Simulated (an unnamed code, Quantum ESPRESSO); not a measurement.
# Band line-up of the CuI/GaSb(110) superlattice, 5 + 5 layers, a = 6.027 Å, part 3 of 8

Wanted: the band alignment of the CuI/GaSb(110) superlattice, 5 + 5 layers, a = 6.027 Å.

Quantum ESPRESSO 7.5; plane-wave DFT, LDA, GBRV ultrasoft pseudopotentials; cross-check by the unnamed code with PAW datasets.

So far. Step 3 (SCF with pw.x of bulk CuI): The run needed 19 iterations to bring the estimated error under 1e-07 Ry.

## (4) Band structure of bulk CuI

The density is frozen and the levels are solved along a path.

a.bands.in reads:

```
&control
  prefix = 'a.bands'
  outdir = './out'
  pseudo_dir = './pseudo'
  calculation = 'bands'
/
&system
  ibrav = 0
  nat = 4
  ntyp = 2
  ecutwfc = 40
  ecutrho = 200
  occupations = 'smearing'
  smearing = 'fd'
  degauss = 0.002
  nbnd = 34
/
&electrons
  conv_thr = 1e-07
  mixing_beta = 0.5
  electron_maxstep = 120
/
ATOMIC_SPECIES
  Cu  63.5460  cu_lda_v1.2.uspp.F.UPF
  I   126.9045  i_lda_v1.uspp.F.UPF
CELL_PARAMETERS angstrom
  6.02700000000000 0.00000000000000 0.00000000000000
  0.00000000000000 4.26173257021132 0.00000000000000
  0.00000000000000 0.00000000000000 4.26173257021132
ATOMIC_POSITIONS crystal
  Cu  0.000000000000 0.000000000000 0.000000000000
  I   0.250000000000 0.500000000000 0.000000000000
  Cu  0.500000000000 0.500000000000 0.500000000000
  I   0.750000000000 0.000000000000 0.500000000000
K_POINTS crystal_b
6
  0.0000000000 0.0000000000 0.0000000000 20
  1.0000000000 0.0000000000 0.0000000000 1
  0.0000000000 0.0000000000 0.0000000000 20
  0.5000000000 0.0000000000 0.5000000000 1
  0.0000000000 0.0000000000 0.0000000000 20
  0.0000000000 0.5000000000 0.5000000000 1
```

Launch:

```
> cp -r out/a.save out/a.bands.save
> cp out/a.xml out/a.bands.xml
> OMP_NUM_THREADS=1 mpirun -n 4 pw.x -nk 4 -in a.bands.in > a.bands.out
```

Log:

```text
[banner, memory and clock lines left out]
Program PWSCF v.7.5 starts

          URL

     Atomic positions and unit cell read from directory:
     ./out/a.bands.save/

     Found identity + (  0.5000 -0.5000 -0.5000) symmetry
     This is a supercell, fractional translations are disabled
     Message from routine setup:
     using ibrav=0 with symmetry is DISCOURAGED, use correct ibrav instead

     G-vector sticks info

     bravais-lattice index     =            0
     lattice parameter (alat)  =      11.3894  a.u.
     unit-cell volume          =     738.7035 (a.u.)^3
     number of atoms/cell      =            4
     number of atomic types    =            2
     number of electrons       =        52.00
     number of Kohn-Sham states=           34
     kinetic-energy cutoff     =      40.0000  Ry
     charge density cutoff     =     200.0000  Ry
     Exchange-correlation= SLA  PZ   NOGX NOGC
                           (   1   1   0   0   0   0   0)

     celldm(1)=  11.389379  celldm(2)=   0.000000  celldm(3)=   0.000000
     celldm(4)=   0.000000  celldm(5)=   0.000000  celldm(6)=   0.000000

     crystal axes: (cart. coord. in units of alat)
               a(1) = (   1.000000   0.000000   0.000000 )
               a(2) = (   0.000000   0.707107   0.000000 )
               a(3) = (   0.000000   0.000000   0.707107 )

     reciprocal axes: (cart. coord. in units 2 pi/alat)
               b(1) = (  1.000000  0.000000  0.000000 )
               b(2) = (  0.000000  1.414214  0.000000 )
               b(3) = (  0.000000  0.000000  1.414214 )

     PseudoPot. # 1 for Cu read from file:
     ./pseudo/cu_lda_v1.2.uspp.F.UPF
     Pseudo is Ultrasoft + core correction, Zval = 19.0
     Generated by new atomic code, or converted to UPF format
     Using radial grid of  867 points,  6 beta functions with:
                l(1) =   0
                l(2) =   0
                l(3) =   1
                l(4) =   1
                l(5) =   2
                l(6) =   2
     Q(r) pseudized with  8 coefficients,  rinner =    1.150   1.150   1.150
                                                       1.150   1.150

     PseudoPot. # 2 for I  read from file:
     ./pseudo/i_lda_v1.uspp.F.UPF
     Pseudo is Ultrasoft + core correction, Zval =  7.0
     Generated by new atomic code, or converted to UPF format
     Using radial grid of  893 points,  6 beta functions with:
                l(1) =   0
                l(2) =   0
                l(3) =   1
                l(4) =   1
                l(5) =   2
                l(6) =   2
     Q(r) pseudized with  8 coefficients,  rinner =    1.500   1.500   1.500
                                                       1.500   1.500

     atomic species   valence    mass     pseudopotential
     Cu               19.00    63.54600     Cu( 1.00)
     I                 7.00   126.90450     I ( 1.00)

      8 Sym. Ops. (no inversion) found

   Cartesian axes

     site n.     atom                  positions (alat units)
         1        Cu     tau(   1) = (   0.0000000   0.0000000   0.0000000  )
         2        I      tau(   2) = (   0.2500000   0.3535534   0.0000000  )
         3        Cu     tau(   3) = (   0.5000000   0.3535534   0.3535534  )
         4        I      tau(   4) = (   0.7500000   0.0000000   0.3535534  )

     number of k points=    63  Fermi-Dirac smearing, width (Ry)=  0.0020
                       cart. coord. in units 2pi/alat
        k(    1) = (   0.0000000   0.0000000   0.0000000), wk =   0.0317460
        k(    2) = (   0.0500000   0.0000000   0.0000000), wk =   0.0317460
        k(    3) = (   0.1000000   0.0000000   0.0000000), wk =   0.0317460
        k(    4) = (   0.1500000   0.0000000   0.0000000), wk =   0.0317460
        k(    5) = (   0.2000000   0.0000000   0.0000000), wk =   0.0317460
        k(    6) = (   0.2500000   0.0000000   0.0000000), wk =   0.0317460
        k(    7) = (   0.3000000   0.0000000   0.0000000), wk =   0.0317460
        k(    8) = (   0.3500000   0.0000000   0.0000000), wk =   0.0317460
        k(    9) = (   0.4000000   0.0000000   0.0000000), wk =   0.0317460
        k(   10) = (   0.4500000   0.0000000   0.0000000), wk =   0.0317460
        k(   11) = (   0.5000000   0.0000000   0.0000000), wk =   0.0317460
        k(   12) = (   0.5500000   0.0000000   0.0000000), wk =   0.0317460
        k(   13) = (   0.6000000   0.0000000   0.0000000), wk =   0.0317460
        k(   14) = (   0.6500000   0.0000000   0.0000000), wk =   0.0317460
        k(   15) = (   0.7000000   0.0000000   0.0000000), wk =   0.0317460
        k(   16) = (   0.7500000   0.0000000   0.0000000), wk =   0.0317460
        k(   17) = (   0.8000000   0.0000000   0.0000000), wk =   0.0317460
        k(   18) = (   0.8500000   0.0000000   0.0000000), wk =   0.0317460
        k(   19) = (   0.9000000   0.0000000   0.0000000), wk =   0.0317460
        k(   20) = (   0.9500000   0.0000000   0.0000000), wk =   0.0317460
        k(   21) = (   1.0000000   0.0000000   0.0000000), wk =   0.0317460
        k(   22) = (   0.0000000   0.0000000   0.0000000), wk =   0.0317460
        k(   23) = (   0.0250000   0.0000000   0.0353553), wk =   0.0317460
        k(   24) = (   0.0500000   0.0000000   0.0707107), wk =   0.0317460
        k(   25) = (   0.0750000   0.0000000   0.1060660), wk =   0.0317460
        k(   26) = (   0.1000000   0.0000000   0.1414214), wk =   0.0317460
        k(   27) = (   0.1250000   0.0000000   0.1767767), wk =   0.0317460
        k(   28) = (   0.1500000   0.0000000   0.2121320), wk =   0.0317460
        k(   29) = (   0.1750000   0.0000000   0.2474874), wk =   0.0317460
        k(   30) = (   0.2000000   0.0000000   0.2828427), wk =   0.0317460
        k(   31) = (   0.2250000   0.0000000   0.3181981), wk =   0.0317460
        k(   32) = (   0.2500000   0.0000000   0.3535534), wk =   0.0317460
        k(   33) = (   0.2750000   0.0000000   0.3889087), wk =   0.0317460
        k(   34) = (   0.3000000   0.0000000   0.4242641), wk =   0.0317460
        k(   35) = (   0.3250000   0.0000000   0.4596194), wk =   0.0317460
        k(   36) = (   0.3500000   0.0000000   0.4949747), wk =   0.0317460
        k(   37) = (   0.3750000   0.0000000   0.5303301), wk =   0.0317460
        k(   38) = (   0.4000000   0.0000000   0.5656854), wk =   0.0317460
        k(   39) = (   0.4250000   0.0000000   0.6010408), wk =   0.0317460
        k(   40) = (   0.4500000   0.0000000   0.6363961), wk =   0.0317460
        k(   41) = (   0.4750000   0.0000000   0.6717514), wk =   0.0317460
        k(   42) = (   0.5000000   0.0000000   0.7071068), wk =   0.0317460
        k(   43) = (   0.0000000   0.0000000   0.0000000), wk =   0.0317460
[...]
13.6461  13.6461

          k = 0.0000 0.0000 0.0000 (  3179 PWs)   bands (ev):

  -104.3377-104.3373 -62.2138 -62.2138 -62.2138 -62.2134 -62.2134 -62.2134
    -7.7741  -7.0012   0.6932   2.5778   2.5778   2.6539   2.6539   2.6539
     4.3641   4.3991   4.3991   4.4564   4.4887   4.7782   4.7782   6.3823
     6.3823   6.3823   7.3528   8.9515   9.2000  11.2176  11.2176  11.2176
    14.3832  15.5071

          k = 0.0000 0.0354 0.0354 (  3155 PWs)   bands (ev):

  -104.3377-104.3373 -62.2138 -62.2138 -62.2138 -62.2134 -62.2134 -62.2134
    -7.7699  -7.0011   0.7005   2.5614   2.5755   2.6392   2.6533   2.6534
     4.3636   4.3977   4.3997   4.4506   4.4870   4.7746   4.7895   6.3282
     6.3674   6.3674   7.4283   8.9816   9.2273  11.1788  11.2427  11.2428
    14.4395  15.4161

          k = 0.0000 0.0707 0.0707 (  3151 PWs)   bands (ev):

  -104.3377-104.3373 -62.2138 -62.2138 -62.2138 -62.2134 -62.2134 -62.2134
    -7.7575  -7.0008   0.7221   2.5134   2.5687   2.5955   2.6517   2.6517
     4.3622   4.3935   4.4013   4.4343   4.4847   4.7642   4.8186   6.2015
     6.3237   6.3238   7.6178   9.0708   9.3083  11.0704  11.3169  11.3170
    14.5958  15.1881

          k = 0.0000 0.1061 0.1061 (  3161 PWs)   bands (ev):

  -104.3377-104.3373 -62.2138 -62.2138 -62.2138 -62.2134 -62.2134 -62.2134
    -7.7370  -7.0003   0.7578   2.4378   2.5249   2.5582   2.6490   2.6490
     4.3599   4.3866   4.4040   4.4129   4.4835   4.7488   4.8568   6.0512
     6.2545   6.2546   7.8686   9.2161   9.4402  10.9117  11.4371  11.4371
    14.7898  14.8798

          k = 0.0000 0.1414 0.1414 (  3145 PWs)   bands (ev):

  -104.3377-104.3373 -62.2138 -62.2138 -62.2138 -62.2134 -62.2134 -62.2134
    -7.7088  -6.9998   0.8066   2.3403   2.4303   2.5449   2.6453   2.6454
     4.3569   4.3773   4.3916   4.4077   4.4832   4.7304   4.8967   5.9011
     6.1642   6.1642   8.1505   9.4128   9.6182  10.7230  11.5987  11.5987
    14.5235  14.6569

          k = 0.0000 0.1768 0.1768 (  3143 PWs)   bands (ev):

  -104.3377-104.3373 -62.2138 -62.2138 -62.2138 -62.2134 -62.2134 -62.2134
    -7.6734  -6.9992   0.8674   2.2275   2.3153   2.5302   2.6409   2.6409
     4.3534   4.3659   4.3732   4.4122   4.4832   4.7114   4.9339   5.7600
     6.0577   6.0578   8.4455   9.6552   9.8357  10.5204  11.7968  11.7968
    14.1408  14.2897

          k = 0.0000 0.2121 0.2121 (  3147 PWs)   bands (ev):

  -104.3377-104.3373 -62.2138 -62.2138 -62.2138 -62.2134 -62.2134 -62.2134
    -7.6314  -6.9986   0.9380   2.1068   2.1843   2.5156   2.6358   2.6358
     4.3498   4.3528   4.3584   4.4176   4.4834   4.6937   4.9657   5.6299
     5.9401   5.9402   8.7394   9.9356  10.0835  10.3154  12.0262  12.0262
    13.7498  13.7805

          k = 0.0000 0.2475 0.2475 (  3149 PWs)   bands (ev):

  -104.3377-104.3373 -62.2138 -62.2138 -62.2138 -62.2134 -62.2134 -62.2134
    -7.5835  -6.9980   1.0148   1.9864   2.0418   2.5024   2.6301   2.6302
     4.3386   4.3464   4.3474   4.4235   4.4836   4.6787   4.9910   5.5101
     5.8161   5.8161   9.0174  10.1158  10.2433  10.3475  12.2824  12.2825
    13.2914  13.3703

          k = 0.0000 0.2828 0.2828 (  3157 PWs)   bands (ev):

  -104.3377-104.3373 -62.2138 -62.2138 -62.2138 -62.2134 -62.2134 -62.2134
    -7.5307  -6.9976   1.0907   1.8770   1.8922   2.4919   2.6242   2.6242
     4.3240   4.3399   4.3437   4.4300   4.4838   4.6675   5.0091   5.3989
     5.6895   5.6895   9.2623   9.9273  10.5588  10.6041  12.5615  12.5615
    12.8450  13.0293

          k = 0.0000 0.3182 0.3182 (  3171 PWs)   bands (ev):

  -104.3377-104.3373 -62.2138 -62.2138 -62.2138 -62.2134 -62.2134 -62.2134
    -7.4741  -6.9973   1.1519   1.7397   1.7946   2.4852   2.6180   2.6180
     4.3095   4.3355   4.3419   4.4369   4.4839   4.6606   5.0200   5.2942
     5.5638   5.5639   9.4542   9.7555  10.8092  10.8358  12.4892  12.7730
    12.8599  12.8599

          k = 0.0000 0.3536 0.3536 (  3191 PWs)   bands (ev):

  -104.3377-104.3373 -62.2138 -62.2138 -62.2138 -62.2134 -62.2134 -62.2134
    -7.4147  -6.9972   1.1768   1.5879   1.7625   2.4829   2.6119   2.6120
     4.2960   4.3340   4.3413   4.4439   4.4839   4.6583   5.0237   5.1944
     5.4419   5.4419   9.5431   9.6380  10.8923  10.9611  12.3375  12.6727
    13.1748  13.1748

          k = 0.0000 0.3889 0.3889 (  3172 PWs)   bands (ev):

  -104.3377-104.3373 -62.2138 -62.2138 -62.2138 -62.2134 -62.2134 -62.2134
    -7.3541  -6.9973   1.1519   1.4402   1.7946   2.4852   2.6060   2.6061
     4.2843   4.3355   4.3419   4.4509   4.4839   4.6606   5.0200   5.0982
     5.3260   5.3260   9.4357   9.6653  10.8092  10.8358  12.4892  12.7730
    13.3633  13.5037

          k = 0.0000 0.4243 0.4243 (  3166 PWs)   bands (ev):

  -104.3377-104.3373 -62.2138 -62.2138 -62.2138 -62.2134 -62.2134 -62.2134
    -7.2936  -6.9976   1.0907   1.2995   1.8769   2.4919   2.6005   2.6005
     4.2753   4.3399   4.3437   4.4577   4.4838   4.6675   5.0049   5.0091
     5.2180   5.2180   9.3160   9.6622  10.5589  10.6041  12.8450  13.0293
    13.5432  13.8444

          k = 0.0000 0.4596 0.4596 (  3166 PWs)   bands (ev):

  -104.3377-104.3373 -62.2139 -62.2138 -62.2138 -62.2134 -62.2134 -62.2134
    -7.2349  -6.9980   1.0149   1.1686   1.9864   2.5024   2.5953   2.5954
     4.2699   4.3465   4.3474   4.4642   4.4836   4.6787   4.9145   4.9910
     5.1195   5.1196   9.2130   9.6172  10.2433  10.3475  13.2914  13.3703
    13.7956  14.1942

          k = 0.0000 0.4950 0.4950 (  3168 PWs)   bands (ev):

  -104.3377-104.3373 -62.2139 -62.2138 -62.2138 -62.2134 -62.2134 -62.2134
    -7.1795  -6.9986   0.9381   1.0499   2.1068   2.5156   2.5908   2.5908
     4.2689   4.3498   4.3584   4.4702   4.4834   4.6936   4.8272   4.9657
     5.0319   5.0319   9.1285   9.5466   9.9356  10.0835  13.7498  13.7805
    14.0954  14.5501

          k = 0.0000 0.5303 0.5303 (  3176 PWs)   bands (ev):

  -104.3377-104.3373 -62.2139 -62.2139 -62.2138 -62.2134 -62.2134 -62.2134
    -7.1292  -6.9992   0.8674   0.9453   2.2275   2.5302   2.5868   2.5869
     4.2731   4.3534   4.3732   4.4756   4.4832   4.7114   4.7440   4.9339
     4.9560   4.9560   9.0624   9.4651   9.6552   9.8357  14.1408  14.2897
    14.4181  14.9078

          k = 0.0000 0.5657 0.5657 (  3182 PWs)   bands (ev):

  -104.3377-104.3373 -62.2139 -62.2139 -62.2138 -62.2134 -62.2134 -62.2134
    -7.0853  -6.9998   0.8066   0.8570   2.3402   2.5449   2.5836   2.5836
     4.2833   4.3569   4.3916   4.4802   4.4832   4.6659   4.7304   4.8929
     4.8929   4.8967   9.0139   9.3837   9.4128   9.6182  14.5236  14.7404
    14.8017  15.2601

          k = 0.0000 0.6010 0.6010 (  3190 PWs)   bands (ev):

  -104.3377-104.3373 -62.2139 -62.2139 -62.2138 -62.2135 -62.2134 -62.2134
    -7.0495  -7.0003   0.7578   0.7864   2.4378   2.5582   2.5810   2.5811
     4.2999   4.3599   4.4129   4.4835   4.4838   4.5943   4.7487   4.8431
     4.8431   4.8568   8.9814   9.2161   9.3106   9.4402  14.8798  15.0381
    15.2948  15.5947

          k = 0.0000 0.6364 0.6364 (  3180 PWs)   bands (ev):

  -104.3377-104.3373 -62.2139 -62.2139 -62.2138 -62.2134 -62.2134 -62.2134
    -7.0230  -7.0008   0.7222   0.7350   2.5134   2.5687   2.5792   2.5793
     4.3226   4.3622   4.4343   4.4847   4.4865   4.5311   4.7642   4.8071
     4.8072   4.8186   8.9625   9.0708   9.2520   9.3083  15.1881  15.2839
    15.7342  15.8888

          k = 0.0000 0.6718 0.6718 (  3176 PWs)   bands (ev):

  -104.3377-104.3373 -62.2139 -62.2139 -62.2138 -62.2134 -62.2134 -62.2134
    -7.0067  -7.0011   0.7005   0.7038   2.5613   2.5755   2.5781   2.5782
     4.3487   4.3636   4.4506   4.4801   4.4870   4.4882   4.7745   4.7855
     4.7855   4.7895   8.9538   8.9816   9.2136   9.2273  15.4162  15.4487
    16.0590  16.1027

          k = 0.0000 0.7071 0.7071 (  3176 PWs)   bands (ev):

  -104.3377-104.3373 -62.2139 -62.2139 -62.2138 -62.2134 -62.2134 -62.2134
    -7.0012  -7.0012   0.6933   0.6933   2.5778   2.5778   2.5778   2.5779
     4.3641   4.3641   4.4563   4.4564   4.4886   4.4888   4.7780   4.7782
     4.7782   4.7783   8.9515   8.9515   9.2000   9.2000  15.5071  15.5071
    16.1835  16.1836

     XML data file, pseudopotentials, collected wavefunctions

```

Read from the output:

* valence top, on the run's zero: 6.382 eV
* conduction bottom, on the run's zero: 7.353 eV
* gap by band count: 0.9705 eV

Band numbers count within the set of bands kept for display; the cell holds two formula units, so the X point along 001 folds onto the zone centre. Electronic bands along the path, in eV, zero at the Fermi level, which the smearing puts inside the gap; v1 is the highest filled band, c1 the lowest empty one:

```
point     v4     v3     v2     v1    c1    c2    c3    c4
    L  -1.26  -1.26  -1.26  -1.26  1.53  1.53  4.88  4.88
    Γ  -2.11  -0.51  -0.51  -0.51  0.46  2.06  2.31  4.33
    X  -2.11  -2.11  -2.11  -2.11  2.06  2.06  2.31  2.31
```

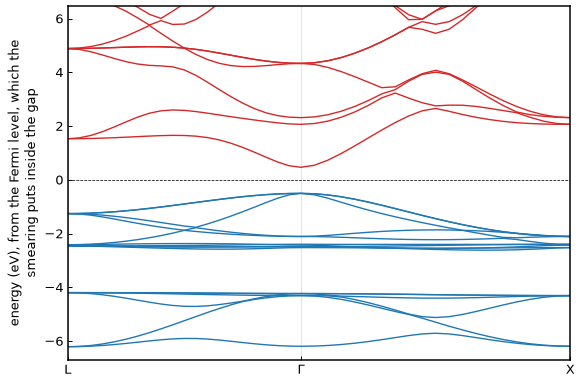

Electronic bands along the path; lines of filled and empty bands in two colours.

## (5) Potential by pp.x of bulk CuI

plot_num = 11 writes the bare and Hartree potential, whose mean serves as the common reference.

a.pot.in reads:

```
&inputpp
  prefix = 'a'
  outdir = './out'
  filplot = 'a.pot.dat'
  plot_num = 11
/
```

Launch:

```
> OMP_NUM_THREADS=1 mpirun -n 4 pp.x -in a.pot.in > a.pot.out
```

Log:

```text
[banner, memory and clock lines left out]
Program POST-PROC v.7.5 starts

          URL

     ./out/a.save/

     IMPORTANT: XC functional enforced from input :
     Exchange-correlation= PZ
                           (   1   1   0   0   0   0   0)
     Any further DFT definition will be discarded
     Please, verify this is what you really want

     Check: negative core charge=   -0.000003

     Calling punch_plot, plot_num =  11
     Writing data to file  a.pot.dat
     Message from routine chdens:
     namelist plot not found or invalid, exiting
```

Electrostatic potential energy of an electron; zero at the Fermi level, which the smearing puts inside the gap. Table of potential energy, planar mean by z:

```
z (Å)  potential energy, planar mean (eV)
  0.0                               -12.0
  0.5                               -5.25
  1.0                               0.547
  1.5                               -2.91
  2.0                               -11.3
  2.5                               -7.75
  3.0                              -0.101
  3.5                               -1.12
  4.0                               -9.62
```

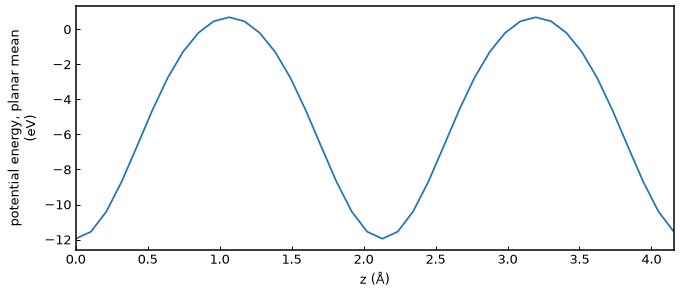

Potential energy, planar mean against z.

## (6) Planar and running averages of bulk CuI

average.x takes the planar mean and smooths it over a window of one repeat.

a.avg.in reads:

```
1
a.pot.dat
1.0
40
3
8.0535073741
```

Launch:

```
> OMP_NUM_THREADS=1 average.x < a.avg.in > a.avg.out
```

Log:

```text
[banner, memory and clock lines left out]
Program AVERAGE v.7.5 starts

          URL

     Reading header from file  a.pot.dat
     Reading data from file  a.pot.dat
     Output written to file avg.dat

[...]
```

Read from the output:

| Item | Value |
| --- | --- |
| average.x's running mean over the crystal, on the run's own zero | 1.753 eV |
| mean potential by an exact Fourier window over the crystal, on the run's own zero | 1.753 eV |

Electrostatic potential energy of an electron; zero at the Fermi level, which the smearing puts inside the gap; window 4.2617 Å. The potential energy, running mean stays at -5.13 eV for z from 0 to 4.16 Å.

(Continued in part 4 of 8.)

[Logs are printed without paths, hosts, clocks, repeated set-up lines and the standing remarks that a program may print on its own settings, such as how far it seeks lower states.]

[Hosts, paths, dates, database ids (printed as entryN), source tags and the programs' standing remarks are cut or masked in the printed files.]

[Maps of the electrostatic potential energy from the unnamed code leave out the sawtooth potential of an applied field or a dipole correction, so their vacuum need not be flat; planar profiles and work functions include it.]
